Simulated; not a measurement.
**Rubidium, beta-Sn type under revPBE: structure, energy and stiffness**

What does revPBE give for rubidium in the beta-Sn type structure? We relax it, solve it on a dense k-mesh, then scale the cell to 7 volumes from 88 to 112 % of the relaxed one and try a fit of the equation of state. Spin polarisation is left out. The k-meshes are 8×8×5 for the relaxation; 12×12×6 for the dense run; 8×8×4 for the volumes.

Method: DFT revPBE, plane waves (420 eV) with PAW, scalar-relativistic; PBE-made PAW files.

## (1) The structure to begin with

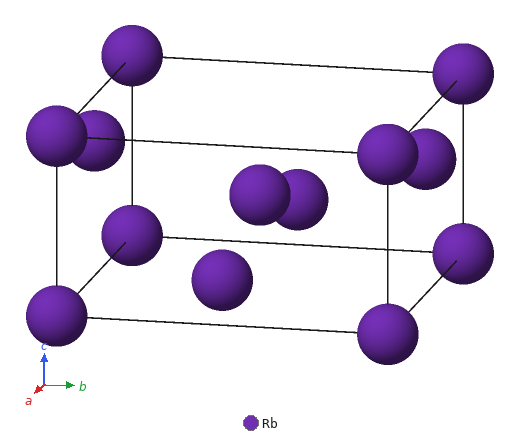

Start, viewed slightly off an axis; rubidium purple. The conventional cell is drawn; the run uses a primitive one. Any atoms on the faces are drawn again on the opposite ones.

Coordinates:

```
CELL_PARAMETERS angstrom
-4.37524 4.37524 2.38888
4.37524 -4.37524 2.38888
4.37524 4.37524 -2.38888
ATOMIC_POSITIONS crystal
Rb 0.00000 0.00000 0.00000
Rb 0.75000 0.25000 0.50000
```

## (2) Geometry optimisation

input.yaml reads:

```yaml
crystal:
  lattice:
    - [-4.3752418631, 4.3752418631, 2.3888820573]
    - [4.3752418631, -4.3752418631, 2.3888820573]
    - [4.3752418631, 4.3752418631, -2.3888820573]
  atoms:
    - { symbol: Rb, position: [0.0, 0.0, 0.0] }
    - { symbol: Rb, position: [0.75, 0.25, 0.5] }
hamiltonian:
  xc: revpbe
  pseudopotentials:
    kind: paw
    paw:
      Rb: "pseudopotentials/Rb.paw"
basis:
  ecutwfc: 420
  fft_grid_basis: typed
kpoints:
  mp_grid: { grid: [8, 8, 5], shift: [0, 0, 0] }
magnetization:
  spin_polarized: false
scf:
  occupations: { method: fermi_dirac, width: 0.1 }
relax:
  max_steps: 60
  f_tol: 0.01
  cell: {}
```

Log:

```text
Warning: crystal.symmetry: narrowed to the stabiliser of the k-point mesh — unitary ops 16 → 4; excluded 12 operations that carry a point of the 8×8×5 mesh (shift [0, 0, 0]) off the mesh (the run samples exactly the mesh kpoints.mp_grid names, as under crystal.symmetry.detect: false, and its converged state has the mesh's symmetry, not the crystal's; ε∞, the Born charges and the force constants of a linear response (`dielectric:` by the response, `phonons.method: dfpt`) are averaged over those of the crystal's operations that the state keeps within a tolerance, where `mesh_tensors`, `unaveraged_element` or `gamma_mean_max_change_ev_ang2` stands beside them; a row that `dielectric.field_direction` solves alone is averaged likewise, with nothing beside; a Γ-centred mesh of equal divisions is mapped onto itself by every operation and keeps the whole group, as does a half-shifted one under kpoints.further_shifts: images)
Warning: RAYON_NUM_THREADS=2 ignored (pool sized by the plan → 2); use --threads N
Engine: dft, aarch64-unknown-linux-gnu
Pseudopotentials: kind: paw
Pseudopotential: Rb, paw, valence charge 9, recommended cutoff 420 eV (normal), <dir>
Functional definition: revPBE
  parameter kappa = 1.245
  parameter beta = 0.06672455060314922
  exchange = pbe_x(kappa = kappa, mu = beta*pi^2/3)
  correlation = pbe_c(beta = beta)
Crystal: 2 atoms, lattice volume = 182.919 Å³
Basis set: ecut = 420 eV, 3571 PW (Γ), exchange–correlation on 90×90×90 points (8 copies of the dense FFT grid, shifted against one another)
Bands: 13, of which v1, the nominal top of the filled ones, is band 9 counted from 1 (8 counted from 0)
Symmetry: 4 space group operations
k-points: 93 of 320
Non-local potential: Rb, projectors of the file, l = 0: 3, l = 1: 2, l = 2: 2
PAW form: soft (Blöchl's): semilocal exchange-correlation on the pseudo side does not see the compensation charge
PAW frozen core: Rb, regenerated for the run's functional, and the local potential with it (the file was generated under x = pbe(κ = 0.804, μ = 0.2195149727645171), c = pbe(β = 0.06672455060314922))
PAW one-centre angular grid: Rb, 110 points (default); XC on 64 Gauss nodes
Initial density: superposition of atomic densities (neutral atoms: chi_scale 0, normalization atom), corrected by the library's trained network
Initial wavefunctions: pseudopotential atomic-orbital guess
Functional: x = revpbe(κ = 1.245, μ = 0.2195149727645171), c = pbe(β = 0.06672455060314922)
SCF iter   1: F=—  HF=-6544.279354 eV  |F-HF|=—  |Δ(HF+E_count)|=         —  Δρ=9.71e-4  dr2=2.15e-3  ethr=1.77e-3  ⟨swp⟩=7.2  Hψ=8014  notcnv=0
preconditioner: auto → Kerker (q_TF=auto, 1.854 Å⁻¹)  [metal: Δε(μ)=0.033 eV  Ē_g=2.251 eV  σ=0.100 eV  W_gap=0.08  n_scr=16 (ndim 8)  ℏωp=3.9 eV  f_vac=0.000  D(μ)=1.84/eV (n_scr^D=4)]
SCF iter   2: F=—  HF=-6544.281614 eV  |F-HF|=—  |Δ(HF+E_count)|=   2.26e-3  Δρ=7.03e-4  dr2=1.28e-3  ethr=1.20e-5  ⟨swp⟩=2.2  Hψ=2683  notcnv=0
SCF iter   3: F=—  HF=-6544.282499 eV  |F-HF|=—  |Δ(HF+E_count)|=   8.84e-4  Δρ=2.33e-4  dr2=2.29e-4  ethr=7.13e-6  ⟨swp⟩=1.9  Hψ=1342  notcnv=0
SCF iter   4: F=—  HF=-6544.282583 eV  |F-HF|=—  |Δ(HF+E_count)|=   8.38e-5  Δρ=1.57e-4  dr2=7.27e-5  ethr=1.27e-6  ⟨swp⟩=1.9  Hψ=1314  notcnv=0
SCF iter   5: F=—  HF=-6544.282570 eV  |F-HF|=—  |Δ(HF+E_count)|=   1.25e-5  Δρ=2.72e-5  dr2=2.76e-6  ethr=4.04e-7  ⟨swp⟩=2.0  Hψ=1361  notcnv=0
SCF iter   6: F=—  HF=-6544.282571 eV  |F-HF|=—  |Δ(HF+E_count)|=   7.99e-7  Δρ=9.54e-6  dr2=2.15e-7  ethr=1.53e-8  ⟨swp⟩=2.1  Hψ=1913  notcnv=0
SCF iter   7: F=-6544.282571 eV  HF=-6544.282571 eV  |F-HF|=1.12e-8  |Δ(HF+E_count)|=   1.43e-7  Δρ=3.26e-6  dr2=1.78e-8  ethr=5.56e-10  ⟨swp⟩=4.8  Hψ=4318  notcnv=0
SCF 1 converged in 7 iterations: F = -6544.282571 eV  dr2 = 1.78e-8
relax step   1: F+E_penalty+E_count = -6544.28257098 eV  Δ(F+E_penalty+E_count) = +0.000e0 eV  max|allowed force component| = 1.267e-5 eV/Å  Δτ_max = 0.0000 Å  P = +0.329 GPa  Ω = 182.919 Å³  (7 SCF iters, dr2 threshold 1.00e-7 eV, accepted)
Crystal: 2 atoms, lattice volume = 185.300 Å³
Basis set: ecut = 420 eV, 3625 PW (Γ), exchange–correlation on 90×90×90 points (8 copies of the dense FFT grid, shifted against one another)
Initial density: handed on by an earlier stage of this run
Initial wavefunctions: those handed on with the density
iter 1 solved again at ethr=5.43e-7 eV; its pass at ethr=3.10e-3 eV (dr2=9.78e-5 eV) is discarded
SCF iter   1: F=—  HF=-6544.287223 eV  |F-HF|=—  |Δ(HF+E_count)|=         —  Δρ=3.94e-5  dr2=7.11e-6  ethr=5.43e-7  ⟨swp⟩=3.5  Hψ=9991  notcnv=0
preconditioner: auto → Kerker (q_TF=auto, 1.850 Å⁻¹)  [metal: Δε(μ)=0.035 eV  Ē_g=2.243 eV  σ=0.100 eV  W_gap=0.09  n_scr=16 (ndim 8)  ℏωp=3.9 eV  f_vac=0.000  D(μ)=1.85/eV (n_scr^D=4)]
SCF iter   2: F=—  HF=-6544.287226 eV  |F-HF|=—  |Δ(HF+E_count)|=   2.92e-6  Δρ=2.45e-5  dr2=3.73e-6  ethr=3.95e-8  ⟨swp⟩=1.2  Hψ=1236  notcnv=0
SCF iter   3: F=—  HF=-6544.287227 eV  |F-HF|=—  |Δ(HF+E_count)|=   1.15e-6  Δρ=9.65e-6  dr2=4.95e-7  ethr=2.07e-8  ⟨swp⟩=2.8  Hψ=1886  notcnv=0
SCF iter   4: F=-6544.287228 eV  HF=-6544.287228 eV  |F-HF|=8.35e-9  |Δ(HF+E_count)|=   1.12e-7  Δρ=1.84e-6  dr2=7.57e-9  ethr=1.11e-9  ⟨swp⟩=4.4  Hψ=4059  notcnv=0
SCF 2 converged in 4 iterations: F = -6544.287228 eV  dr2 = 7.57e-9
relax step   2: F+E_penalty+E_count = -6544.28722755 eV  Δ(F+E_penalty+E_count) = -4.657e-3 eV  max|allowed force component| = 1.771e-6 eV/Å  Δτ_max = 0.0000 Å  P = +0.289 GPa  Ω = 185.300 Å³  energy of the carried Pulay correction = -2.351e-6 eV  (4 SCF iters, dr2 threshold 2.00e-7 eV, accepted)
Crystal: 2 atoms, lattice volume = 204.368 Å³
Basis set: ecut = 420 eV, 4017 PW (Γ), exchange–correlation on 90×90×90 points (8 copies of the dense FFT grid, shifted against one another)
iter 1 solved again at ethr=2.01e-6 eV; its pass at ethr=3.10e-3 eV (dr2=3.62e-4 eV) is discarded
SCF iter   1: F=—  HF=-6544.305687 eV  |F-HF|=—  |Δ(HF+E_count)|=         —  Δρ=2.77e-4  dr2=3.83e-4  ethr=2.01e-6  ⟨swp⟩=3.0  Hψ=11262  notcnv=0
preconditioner: auto → Kerker (q_TF=auto, 1.820 Å⁻¹)  [metal: Δε(μ)=0.037 eV  Ē_g=2.153 eV  σ=0.100 eV  W_gap=0.09  n_scr=16 (ndim 8)  ℏωp=3.7 eV  f_vac=0.000  D(μ)=1.90/eV (n_scr^D=4)]
SCF iter   2: F=—  HF=-6544.305778 eV  |F-HF|=—  |Δ(HF+E_count)|=   9.03e-5  Δρ=1.74e-4  dr2=2.11e-4  ethr=2.01e-6  ⟨swp⟩=1.0  Hψ=1209  notcnv=0
SCF iter   3: F=—  HF=-6544.305827 eV  |F-HF|=—  |Δ(HF+E_count)|=   4.97e-5  Δρ=7.24e-5  dr2=2.94e-5  ethr=1.17e-6  ⟨swp⟩=2.8  Hψ=1889  notcnv=0
SCF iter   4: F=—  HF=-6544.305798 eV  |F-HF|=—  |Δ(HF+E_count)|=   2.97e-5  Δρ=1.78e-5  dr2=5.20e-7  ethr=1.63e-7  ⟨swp⟩=2.0  Hψ=1335  notcnv=0
SCF iter   5: F=-6544.305798 eV  HF=-6544.305798 eV  |F-HF|=9.67e-9  |Δ(HF+E_count)|=   2.65e-7  Δρ=3.87e-6  dr2=4.44e-8  ethr=1.11e-9  ⟨swp⟩=4.8  Hψ=4319  notcnv=0
SCF 3 converged in 5 iterations: F = -6544.305798 eV  dr2 = 4.44e-8
relax step   3: F+E_penalty+E_count = -6544.30579783 eV  Δ(F+E_penalty+E_count) = -1.857e-2 eV  max|allowed force component| = 1.089e-5 eV/Å  Δτ_max = 0.0002 Å  P = +0.036 GPa  Ω = 204.368 Å³  energy of the carried Pulay correction = -2.014e-5 eV  (5 SCF iters, dr2 threshold 2.00e-7 eV, accepted)
[... from here on, the SCF cycles and remarks between the steps are left out ...]
relax step   4: F+E_penalty+E_count = -6544.30655390 eV  Δ(F+E_penalty+E_count) = -7.561e-4 eV  max|allowed force component| = 7.689e-5 eV/Å  Δτ_max = 0.0001 Å  P = +0.003 GPa  Ω = 207.642 Å³  energy of the carried Pulay correction = -2.302e-5 eV  (5 SCF iters, dr2 threshold 8.33e-9 eV, accepted)
relax step   5: F+E_penalty+E_count = -6544.30709173 eV  Δ(F+E_penalty+E_count) = -5.378e-4 eV  max|allowed force component| = 1.005e-4 eV/Å  Δτ_max = 0.0002 Å  P = -0.024 GPa  Ω = 210.489 Å³  energy of the carried Pulay correction = -2.548e-5 eV  (7 SCF iters, accepted)
relax step   6: F+E_penalty+E_count = -6544.30907810 eV  Δ(F+E_penalty+E_count) = -1.986e-3 eV  max|allowed force component| = 2.006e-4 eV/Å  Δτ_max = 0.0009 Å  P = -0.078 GPa  Ω = 216.619 Å³  energy of the carried Pulay correction = -3.067e-5 eV  (6 SCF iters, dr2 threshold 1.25e-8 eV, accepted)
relax step   7: F+E_penalty+E_count = -6544.31253880 eV  Δ(F+E_penalty+E_count) = -3.461e-3 eV  max|allowed force component| = 3.335e-4 eV/Å  Δτ_max = 0.0010 Å  P = -0.119 GPa  Ω = 221.395 Å³  energy of the carried Pulay correction = -3.461e-5 eV  (5 SCF iters, dr2 threshold 7.91e-8 eV, accepted)
relax step   8: F+E_penalty+E_count = -6544.31860523 eV  Δ(F+E_penalty+E_count) = -6.066e-3 eV  max|allowed force component| = 4.340e-4 eV/Å  Δτ_max = 0.0012 Å  P = -0.151 GPa  Ω = 224.776 Å³  energy of the carried Pulay correction = -3.734e-5 eV  (5 SCF iters, dr2 threshold 1.73e-7 eV, accepted)
relax step   9: F+E_penalty+E_count = -6544.32816740 eV  Δ(F+E_penalty+E_count) = -9.562e-3 eV  max|allowed force component| = 4.839e-4 eV/Å  Δτ_max = 0.0014 Å  P = -0.178 GPa  Ω = 226.670 Å³  energy of the carried Pulay correction = -3.885e-5 eV  (5 SCF iters, dr2 threshold 2.00e-7 eV, accepted)
relax step  10: F+E_penalty+E_count = -6544.34020729 eV  Δ(F+E_penalty+E_count) = -1.204e-2 eV  max|allowed force component| = 4.861e-4 eV/Å  Δτ_max = 0.0014 Å  P = -0.203 GPa  Ω = 227.098 Å³  energy of the carried Pulay correction = -3.919e-5 eV  (5 SCF iters, dr2 threshold 2.00e-7 eV, accepted)
relax step  11: F+E_penalty+E_count = -6544.36636647 eV  Δ(F+E_penalty+E_count) = -2.616e-2 eV  max|allowed force component| = 3.266e-4 eV/Å  Δτ_max = 0.0019 Å  P = -0.164 GPa  Ω = 217.713 Å³  energy of the carried Pulay correction = -3.158e-5 eV  (5 SCF iters, dr2 threshold 2.00e-7 eV, accepted)
relax step  12: F+E_penalty+E_count = -6544.38879700 eV  Δ(F+E_penalty+E_count) = -2.243e-2 eV  max|allowed force component| = 2.647e-4 eV/Å  Δτ_max = 0.0015 Å  P = -0.074 GPa  Ω = 205.686 Å³  energy of the carried Pulay correction = -2.130e-5 eV  (5 SCF iters, dr2 threshold 2.00e-7 eV, accepted)
relax step  13: F+E_penalty+E_count = -6544.40107566 eV  Δ(F+E_penalty+E_count) = -1.228e-2 eV  max|allowed force component| = 3.741e-4 eV/Å  Δτ_max = 0.0027 Å  P = +0.008 GPa  Ω = 197.125 Å³  energy of the carried Pulay correction = -1.360e-5 eV  (5 SCF iters, dr2 threshold 1.43e-7 eV, accepted)
relax step  14: F+E_penalty+E_count = -6544.40244057 eV  Δ(F+E_penalty+E_count) = -1.365e-3 eV  max|allowed force component| = 1.695e-4 eV/Å  Δτ_max = 0.0049 Å  P = +0.034 GPa  Ω = 195.342 Å³  energy of the carried Pulay correction = -1.196e-5 eV  (5 SCF iters, dr2 threshold 2.55e-8 eV, accepted)
relax step  15: F+E_penalty+E_count = -6544.39837017 eV  Δ(F+E_penalty+E_count) = +4.070e-3 eV  max|allowed force component| = 3.061e-4 eV/Å  Δτ_max = 0.0135 Å  P = -0.031 GPa  Ω = 198.589 Å³  energy of the carried Pulay correction = -1.496e-5 eV  (6 SCF iters, dr2 threshold 1.55e-8 eV, rejected (line search))
relax step  16: F+E_penalty+E_count = -6544.40328433 eV  Δ(F+E_penalty+E_count) = -8.438e-4 eV  max|allowed force component| = 1.730e-6 eV/Å  Δτ_max = 0.0078 Å  P = +0.012 GPa  Ω = 196.977 Å³  energy of the carried Pulay correction = -1.348e-5 eV  (8 SCF iters, accepted)
relax step  17: F+E_penalty+E_count = -6544.40333954 eV  Δ(F+E_penalty+E_count) = -5.521e-5 eV  max|allowed force component| = 2.367e-5 eV/Å  Δτ_max = 0.0013 Å  P = +0.003 GPa  Ω = 197.734 Å³  energy of the carried Pulay correction = -1.418e-5 eV  (7 SCF iters, accepted)
relax step  18: F+E_penalty+E_count = -6544.40711537 eV  Δ(F+E_penalty+E_count) = -3.776e-3 eV  max|allowed force component| = 2.394e-5 eV/Å  Δτ_max = 0.0000 Å  P = +0.031 GPa  Ω = 197.734 Å³  stress off target by 8.15e-2 GPa  SCF on the basis re-selected at this cell (its energy is not comparable with the rows above)  (7 SCF iters)
relax step  19: F+E_penalty+E_count = -6544.40774343 eV  Δ(F+E_penalty+E_count) = -6.281e-4 eV  max|allowed force component| = 8.228e-4 eV/Å  Δτ_max = 0.0039 Å  P = +0.017 GPa  Ω = 198.893 Å³  energy of the carried Pulay correction = -1.235e-6 eV  (5 SCF iters, dr2 threshold 1.66e-8 eV, accepted)
relax step  20: F+E_penalty+E_count = -6544.40841725 eV  Δ(F+E_penalty+E_count) = -6.738e-4 eV  max|allowed force component| = 1.806e-3 eV/Å  Δτ_max = 0.0226 Å  P = -0.008 GPa  Ω = 201.134 Å³  energy of the carried Pulay correction = -3.722e-6 eV  (6 SCF iters, dr2 threshold 6.54e-9 eV, accepted)
relax step  21: F+E_penalty+E_count = -6544.40852353 eV  Δ(F+E_penalty+E_count) = -1.063e-4 eV  max|allowed force component| = 1.506e-3 eV/Å  Δτ_max = 0.0147 Å  P = -0.013 GPa  Ω = 201.592 Å³  energy of the carried Pulay correction = -4.234e-6 eV  (8 SCF iters, accepted)
iter 1 solved again at ethr=3.12e-7 eV; its pass at ethr=3.10e-3 eV (dr2=5.62e-5 eV) is discarded
SCF iter   1: F=—  HF=-6544.408527 eV  |F-HF|=—  |Δ(HF+E_count)|=         —  Δρ=3.49e-6  dr2=2.46e-9  ethr=3.12e-7  ⟨swp⟩=3.6  Hψ=12051  notcnv=0
eigensolver tolerance schedule: the retry pair's looser diagonalisation over-reported the residual by 22865.16 of it (diagonalisation noise at an unbounded share of the residual, at the tolerance the schedule requests for it); recorded, not acted on — ethr = c·dr2/N_el stays at c = 1.0e-1
SCF iter   2: F=—  HF=-6544.408529 eV  |F-HF|=—  |Δ(HF+E_count)|=   1.25e-6  Δρ=1.78e-6  dr2=6.27e-10  ethr=1.37e-11  ⟨swp⟩=4.3  Hψ=3527  notcnv=0
SCF iter   3: F=—  HF=-6544.408529 eV  |F-HF|=—  |Δ(HF+E_count)|=   2.25e-8  Δρ=6.14e-7  dr2=8.13e-11  ethr=3.48e-12  ⟨swp⟩=2.7  Hψ=1874  notcnv=0
SCF iter   4: F=-6544.408529 eV  HF=-6544.408529 eV  |F-HF|=0.00e0  |Δ(HF+E_count)|=   2.80e-9  Δρ=2.59e-8  dr2=2.39e-12  ethr=1.00e-12  ⟨swp⟩=6.6  Hψ=5869  notcnv=0
SCF 22 converged in 4 iterations: F = -6544.408529 eV  dr2 = 2.39e-12
relax step  22: F+E_penalty+E_count = -6544.40852876 eV  Δ(F+E_penalty+E_count) = -5.228e-6 eV  max|allowed force component| = 1.506e-3 eV/Å  Δτ_max = 0.0000 Å  P = -0.013 GPa  Ω = 201.592 Å³  stress off target by 4.07e-2 GPa  SCF on the basis re-selected at this cell (its energy is not comparable with the rows above)  (4 SCF iters)
basis re-selected at this cell: Δ(F+E_penalty+E_count) = -5.228e-6 eV, ΔP = +0.000 GPa vs the last step (what re-selecting the basis moved, of the pressure what is left beyond the Pulay correction that the steps carried, after the strain that the cell walked since its last selection, with what the two solves' SCF thresholds leave and, on support functions, any second-order correction that the steps lacked; it is no measure of the basis error at this ecutwfc). This SCF's stress stands 4.07e-2 GPa from its target on what of the cell is left free (relax.cell.stress_tol is 5.00e-2 GPa) and its largest allowed force component is 1.51e-3 eV/Å (relax.f_tol is 1.00e-2 eV/Å): within both
SCF converged after 4 iterations
Free energy (F): -6544.408529 eV
Harris-Foulkes:  -6544.408529 eV  (|F-HF|=0.00e0)
Internal energy: -6544.345234 eV  (E = F + TS)
E sigma→0 (E₀):  -6544.376881 eV
Entropy (-TS):   -0.063295 eV (-31.647 meV/atom)
Fermi energy:    1.641839 eV
--- Per-component energies (eV) ---
  E_band       = -245.009544
  E_kinetic    = 381.508250
  E_local      = -1459.468953  (includes V_loc(G=0)·N_el)
  E_nonlocal   = 345.354709
  E_hartree    = 415.402726
  E_xc         = -259.384975
  E_vxc        = -270.433642  (∫ρ·V_xc dr)
  E_paw        = -5244.561508  (= ΣΔE_a)
  E_vpaw       = -72.775390  (= ΣTr[D̂ρ^β])
  E_aug_tail   = -0.000002  (compensation charges beyond the density's cutoff)
  E_ewald      = -723.100842
  E_core_change = -0.094639  (= ΣΔE_core)
  E_smearing   = -0.063295  (= −TS)
  E_closure    = 0.000000  (closes the sum)
  Σ components = -6544.408529   (vs F -6544.408529, Δ=0.00e0)
--- Forces (eV/Å), atoms counted from 1 ---
  atom   1  Rb    -0.00150564     0.00150564    -0.00000000
  atom   2  Rb     0.00150564    -0.00150564     0.00000000
  max |Σ_I F_I| component: 0.00e0 eV/Å
--- Stress (GPa, compression-positive) ---
       -0.016734      -0.011633       0.014505
       -0.011633      -0.016734       0.014505
        0.014505       0.014505      -0.006745
  P = ⅓ Tr σ = -0.0134 GPa (-0.134 kbar)
--- Relaxed structure (20 steps of the walk, 19 accepted, 2 SCFs on fresh bases) ---
  F+E_penalty+E_count = -6544.40852876 eV   max|allowed force component| = 1.506e-3 eV/Å   (the final SCF, on the basis selected at the relaxed cell)
  cell:  # Å, volume = 201.5920 Å³
    - [-3.234921348486859, 3.3240134782168376, 2.517151575388847]
    - [3.3240134782168376, -3.234921348486859, 2.517151575388847]
    - [6.063550410439703, 6.063550410439703, -2.3539791766192297]
  atoms:
    - { symbol: Rb, position: [0.005429086058953551, -0.005429086058953551, 0.0] }
    - { symbol: Rb, position: [0.7445709139410464, 0.2554290860589536, 0.5000000000000001] }
```

Wall time 1.9 min (2 threads of an Arm CPU, shared host); peak memory 0.55 GiB.

The walk, from the log:

| step | energy change (meV/atom) | largest force (eV/Å) | pressure (GPa) | volume (Å³/atom) | accepted |
| --- | --- | --- | --- | --- | --- |
| 1 | 0.00 | 0.0000 | 0.33 | 91.460 | yes |
| 2 | -2.33 | 0.0000 | 0.29 | 92.650 | yes |
| 3 | -11.61 | 0.0000 | 0.04 | 102.184 | yes |
| 4 | -11.99 | 0.0001 | 0.00 | 103.821 | yes |
| 5 | -12.26 | 0.0001 | -0.02 | 105.244 | yes |
| 6 | -13.25 | 0.0002 | -0.08 | 108.309 | yes |
| 7 | -14.98 | 0.0003 | -0.12 | 110.697 | yes |
| 8 | -18.02 | 0.0004 | -0.15 | 112.388 | yes |
| 9 | -22.80 | 0.0005 | -0.18 | 113.335 | yes |
| 10 | -28.82 | 0.0005 | -0.20 | 113.549 | yes |
| 11 | -41.90 | 0.0003 | -0.16 | 108.857 | yes |
| 12 | -53.11 | 0.0003 | -0.07 | 102.843 | yes |
| 13 | -59.25 | 0.0004 | 0.01 | 98.562 | yes |
| 14 | -59.93 | 0.0002 | 0.03 | 97.671 | yes |
| 15 | -57.90 | 0.0003 | -0.03 | 99.295 | no |
| 16 | -60.36 | 0.0000 | 0.01 | 98.488 | yes |
| 17 | -60.38 | 0.0000 | 0.00 | 98.867 | yes |
| 18 | -62.27 | 0.0000 | 0.03 | 98.867 | yes |
| 19 | -62.59 | 0.0008 | 0.02 | 99.447 | yes |
| 20 | -62.92 | 0.0018 | -0.01 | 100.567 | yes |
| 21 | -62.98 | 0.0015 | -0.01 | 100.796 | yes |
| 22 | -62.98 | 0.0015 | -0.01 | 100.796 | yes |

Steps that repeat a cell are solved on a basis chosen anew, so their changes of energy are no gain of the relaxation.

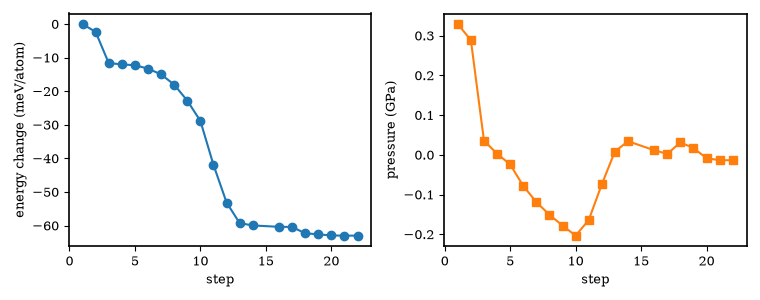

Energy and pressure over the accepted steps.

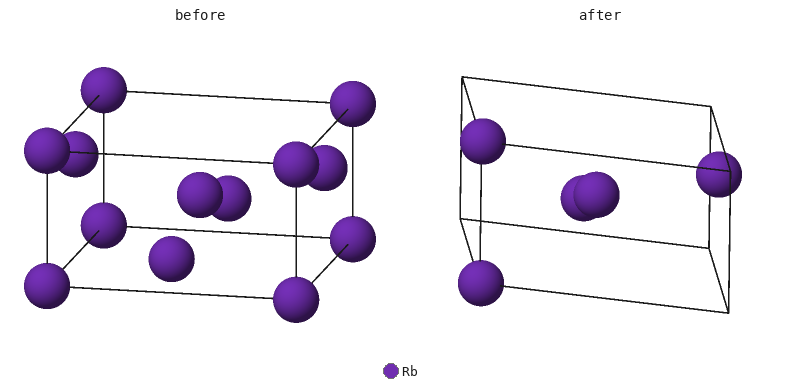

The structure before (left) and after (right), drawn at the same scale. The cells drawn are those of the first picture.

Changes in the cell that was computed:

|  | before | after | change |
| --- | --- | --- | --- |
| a (Å) | 6.633 | 5.277 | -20.4 % |
| b (Å) | 6.633 | 5.277 | -20.4 % |
| c (Å) | 6.633 | 8.892 | +34.1 % |
| α (°) | 97.45 | 96.59 | -0.9 % |
| β (°) | 97.45 | 96.59 | -0.9 % |
| γ (°) | 137.78 | 123.00 | -10.7 % |
| volume (Å³/atom) | 91.460 | 100.796 | +10.2 % |
| shortest distance (Å) | 4.535 | 5.036 | +11.0 % |
| space group (spins left aside) | I4_1/amd | C2/c | changed |

## (3) Dense single point

input.yaml reads:

```yaml
crystal:
  lattice:
    - [-3.2349213485, 3.3240134782, 2.5171515754]
    - [3.3240134782, -3.2349213485, 2.5171515754]
    - [6.0635504104, 6.0635504104, -2.3539791766]
  atoms:
    - { symbol: Rb, position: [0.0054290861, 0.9945709139, 0.0] }
    - { symbol: Rb, position: [0.7445709139, 0.2554290861, 0.5] }
hamiltonian:
  xc: revpbe
  pseudopotentials:
    kind: paw
    paw:
      Rb: "pseudopotentials/Rb.paw"
basis:
  ecutwfc: 420
  fft_grid_basis: typed
kpoints:
  mp_grid: { grid: [12, 12, 6], shift: [0, 0, 0] }
magnetization:
  spin_polarized: false
scf:
  occupations: { method: fermi_dirac, width: 0.1 }
```

Log, shortened:

```text
Warning: RAYON_NUM_THREADS=2 ignored (pool sized by the plan → 2); use --threads N
[...]
[... 3 set-up lines as earlier in the session ...]
[...]
Crystal: 2 atoms, lattice volume = 201.592 Å³
Basis set: ecut = 420 eV, 3947 PW (Γ)
Bands: 13, of which v1, the nominal top of the filled ones, is band 9 counted from 1 (8 counted from 0)
[... 1 set-up line as earlier in the session ...]
Space group: C2/c (ITA 15), of the structure as read, at distance tolerance 5.9e-5 Å
k-points: 242 of 864
[...]
SCF iter   1: F=—  HF=-6544.407071 eV  |F-HF|=—  |Δ(HF+E_count)|=         —  Δρ=7.73e-4  dr2=1.05e-3  ethr=1.77e-3  ⟨swp⟩=7.3  Hψ=20680  notcnv=0
[...]
SCF iter   7: F=-6544.409424 eV  HF=-6544.409424 eV  |F-HF|=1.31e-8  |Δ(HF+E_count)|=   2.07e-7  Δρ=4.04e-6  dr2=2.63e-8  ethr=5.56e-10  ⟨swp⟩=2.3  Hψ=6443  notcnv=0
[...]
SCF converged after 7 iterations
Free energy (F): -6544.409424 eV
[...]
E sigma→0 (E₀):  -6544.378470 eV
Entropy (-TS):   -0.061909 eV (-30.954 meV/atom)
Fermi energy:    1.645943 eV
[...]
```

Wall time 11 s (2 threads of an Arm CPU, shared host); peak memory 0.76 GiB.

[end of part 1 of 2]
